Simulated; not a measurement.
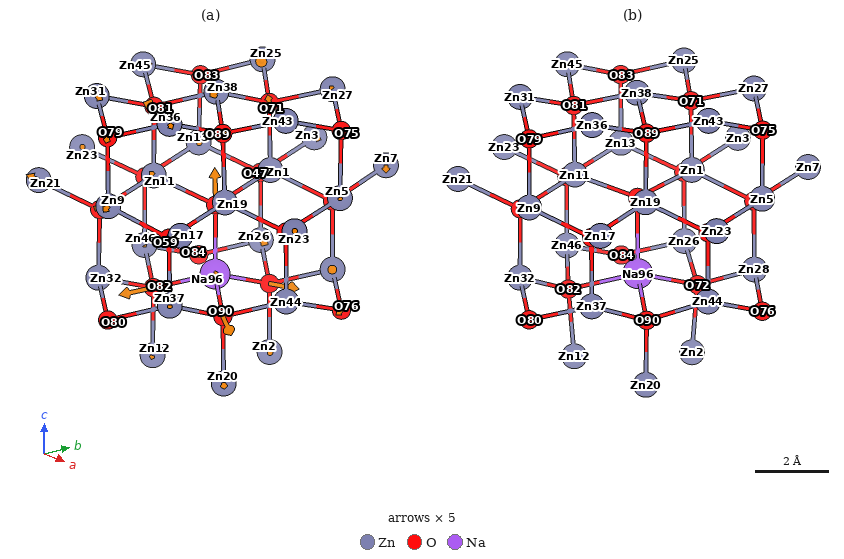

The structure of a defect cell of composition Zn46O48Na2 before (left) and after (right) a relaxation, at one scale. The orange arrows give the displacements, 5 times their true length.

A ball-and-stick model of the atoms within 5.0 Å of the atom that moves most (axes of the cell of the calculation (origin shifted)), seen from a free direction.

The calculation used an electronic-structure code, DFT, PBEsol, PAW, plane waves. Set-up: plane-wave cutoff 420 eV; k-point mesh 1 × 1 × 1; mesh shifted by (0.25, 0.25, 0.25); no spin polarisation; atoms relaxed in a fixed cell; force threshold 0.03 eV/Å; at most 80 steps.

> Describe what moved and what it gained.

The largest moves, 0.22 Å, are those of O atoms. Largest moves by element: O 0.22 Å, Zn 0.10 Å, Na 0.03 Å. The lattice vectors keep their values. Some distances before and after: Na–O 1.947 → 2.175 Å, Na–O 1.986 → 2.195 Å, Na–O 1.973 → 2.178 Å, Na–O 1.998 → 2.180 Å. Among the angles between lasting bonds that change: Zn–O–Na 110.7° → 103.7°, O–Zn–O 108.8° → 103.0°, Zn–O–Zn 109.5° → 115.2°. After 5 geometry steps the energy has fallen by 2.286 eV per cell of the calculation. Largest force component: 2.2 eV/Å at the start, 0.013 eV/Å at the end. The run took 5.7 s on 1 × NVIDIA GB200 with 8 threads of Arm Neoverse-V2, peak memory 2 GiB.
